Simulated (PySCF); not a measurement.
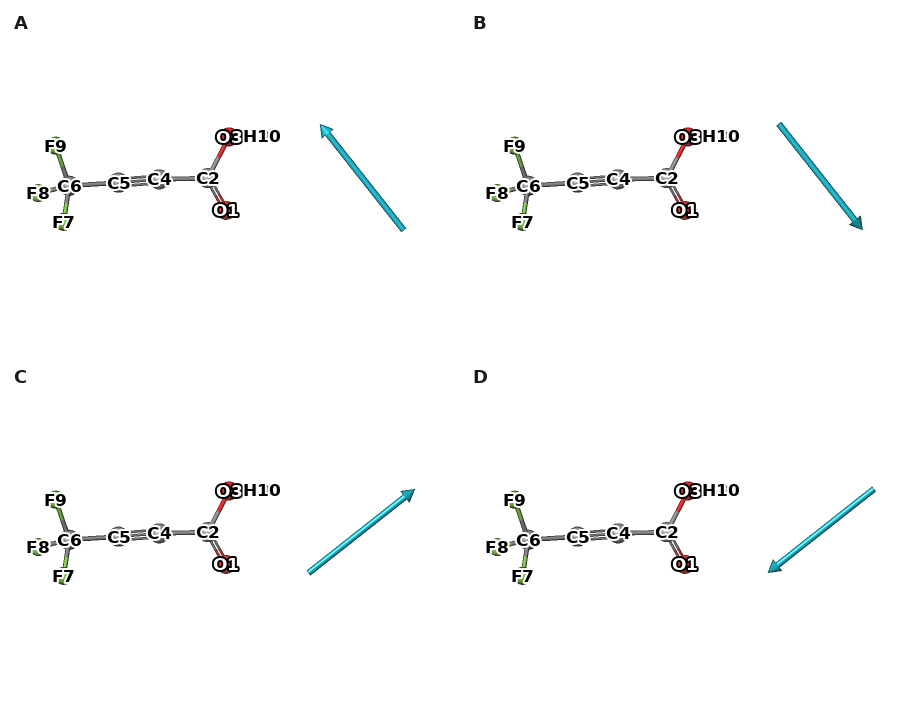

The same molecule four times, each with an arrow. The geometry was computed by an optimisation with GFN2-xTB. No frequency run is at hand to confirm it as a minimum. Method: PBE0/pcSseg-1, gas phase (PySCF 2.14.0).

Which arrow points along the dipole moment, from the negative to the positive end?

C. The dipole moment is 2.57 D; it points from the side of F7, F8 to the side of H10 (the outermost atoms at the two ends).

Cost: the PBE0/pcSseg-1 NMR shielding run behind this (10 atoms in its input) took 14 s (wall time) on one thread of AMD EPYC 9R14, with a peak memory of 0.72 GiB. The host was shared with other jobs, which can slow a run.
